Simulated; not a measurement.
**Run report: C3H4F2, single-point calculation**

- system: C3H4F2, multiplicity 3
- method: CCSD(T)/6-31G*, UHF

The geometry is that of the parent species in another charge or spin state. The geometry comes from this level: PBE0-D4/def2-TZVP.

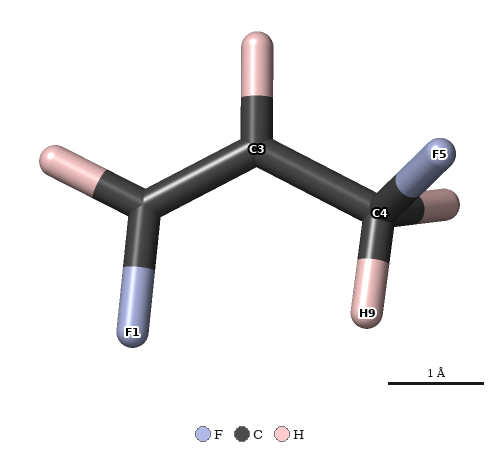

Fig. 1: The input geometry (stick view, seen at a tilt; atoms are numbered from 1 in the order of the input). Bond lengths as drawn: C–C 1.32 to 1.48 Å, C–F 1.34 to 1.39 Å and C–H 1.08 to 1.09 Å.

## Input
```yaml
crystal:
  periodic: [false, false, false]
  atoms:
    - {symbol: F, position_ang: [-1.771300, 0.696200, -0.764200]}
    - {symbol: C, position_ang: [-0.756800, -0.083800, -1.148800]}
    - {symbol: C, position_ang: [0.269900, -0.355400, -0.364300]}
    - {symbol: C, position_ang: [0.439500, 0.155200, 1.019400]}
    - {symbol: F, position_ang: [1.656600, 0.811400, 1.133700]}
    - {symbol: H, position_ang: [-0.888900, -0.458700, -2.156900]}
    - {symbol: H, position_ang: [1.042400, -1.001300, -0.765600]}
    - {symbol: H, position_ang: [0.449800, -0.666700, 1.742700]}
    - {symbol: H, position_ang: [-0.352600, 0.856800, 1.286900]}
basis:
  gaussian: {orbitals: 6-31G_st_-spherical.json}
correlation: {method: ccsd_t, frozen_orbitals: {C: 1, F: 1, H: 0}}
accuracy: high
magnetization: {spin_polarized: true, initial_magnetization: 2}
scf: {omitted_lower_state_checks: [cluster_reference, increment]}
```

Run as:
```bash
dft run job.yaml --threads 1 --pin off --max-ram 3480MiB --events-out events.jsonl --progress --plain --runs-dir runs
```

## The program's output
```
Functional definition: HF
  name "HF"
  exchange = exact_x
  correlation = 0
these checks for a lower state are left out or cut short: cluster_reference, increment
1845 factors; integrals over basis functions are off by at most 3.1e-9 eV
mean field evaluation 1: about -8558.0951 eV, gradient 2.2e1 eV
mean field evaluation 2: about -8558.0993 eV, gradient 2.2e1 eV
mean field evaluation 4: about -8561.2279 eV, gradient 3.9e0 eV
mean field evaluation 8: about -8561.4344 eV, gradient 2.5e-1 eV
mean field -8561.43550732 eV, -314.6269517446 hartree, gradient 2.3e-8 eV, S^2 2.021719; 0 other end points of the search recorded, 0 dependent functions left out
5 core orbitals not correlated: weight in the atoms' cores, before any rotation towards them, 1.000 or more for the frozen orbitals, at most 0.000 for the correlated occupied ones
reference -8561.43550732 eV, -314.6269517446 hartree; 16, 14 occupied and 57, 59 virtual orbitals, 1845 factors
second order -18.17473083 eV of doubles, -0.00000000 eV of singles
cycle   1  -18.66755537 eV  change   -4.9e-1 eV  update   1.0e-1
cycle   2  -19.14268272 eV  change   -4.8e-1 eV  update   3.0e-2
cycle   3  -19.28222377 eV  change   -1.4e-1 eV  update   2.0e-2
cycle   4  -19.28767982 eV  change   -5.5e-3 eV  update   7.6e-3
cycle   5  -19.28657991 eV  change    1.1e-3 eV  update   4.0e-3
cycle   6  -19.28747524 eV  change   -9.0e-4 eV  update   1.4e-3
cycle   7  -19.28742658 eV  change    4.9e-5 eV  update   6.2e-4
cycle   8  -19.28735065 eV  change    7.6e-5 eV  update   2.8e-4
cycle   9  -19.28739503 eV  change   -4.4e-5 eV  update   1.6e-4
cycle  10  -19.28734654 eV  change    4.8e-5 eV  update   7.4e-5
cycle  11  -19.28734839 eV  change   -1.8e-6 eV  update   4.1e-5
cycle  12  -19.28737039 eV  change   -2.2e-5 eV  update   1.6e-5
cycle  13  -19.28737858 eV  change   -8.2e-6 eV  update   7.6e-6
cycle  14  -19.28738290 eV  change   -4.3e-6 eV  update   3.8e-6
cycle  15  -19.28738185 eV  change    1.0e-6 eV  update   1.9e-6
cycle  16  -19.28738160 eV  change    2.4e-7 eV  update   1.1e-6
cycle  17  -19.28738128 eV  change    3.3e-7 eV  update   5.5e-7
cycle  18  -19.28738144 eV  change   -1.6e-7 eV  update   2.7e-7
cycle  19  -19.28738145 eV  change   -1.0e-8 eV  update   1.3e-7
cycle  20  -19.28738145 eV  change    2.7e-9 eV  update   6.8e-8
cycle  21  -19.28738142 eV  change    2.5e-8 eV  update   3.7e-8
cycle  22  -19.28738126 eV  change    1.6e-7 eV  update   8.9e-8
cycle  23  -19.28738126 eV  change    5.1e-9 eV  update   2.2e-8
cycle  24  -19.28738125 eV  change    7.3e-9 eV  update   8.1e-9
cycle  25  -19.28738125 eV  change  -6.3e-10 eV  update   4.2e-9
cycle  26  -19.28738125 eV  change   1.5e-10 eV  update   2.1e-9
perturbative correction -0.44221423 eV, -0.0162510733 hartree
Total energy: -8581.16510280 eV, -315.3520010054 hartree
Checks for a lower state left out: cluster_reference, increment
```

## Summary

| quantity | value |
| --- | --- |
| outcome | converged |
| total energy | −315.352001 hartree |
| SCF energy | −314.626952 hartree |
| MP2 energy | −315.294861 hartree |
| CCSD energy | −315.335750 hartree |
| correlation energy | −0.725049 hartree |
| (T) correction | −0.016251 hartree |
| basis functions | 78 |
| T1 diagnostic | 0.015 |
| ⟨S²⟩ | 2.022 |
| SCF solution under orbital rotations | stable |
| hardware | 1 thread of Arm Neoverse V2, 24 GiB of memory available, shared host |
| wall time | 87 s |
| peak memory | 0.83 GiB |
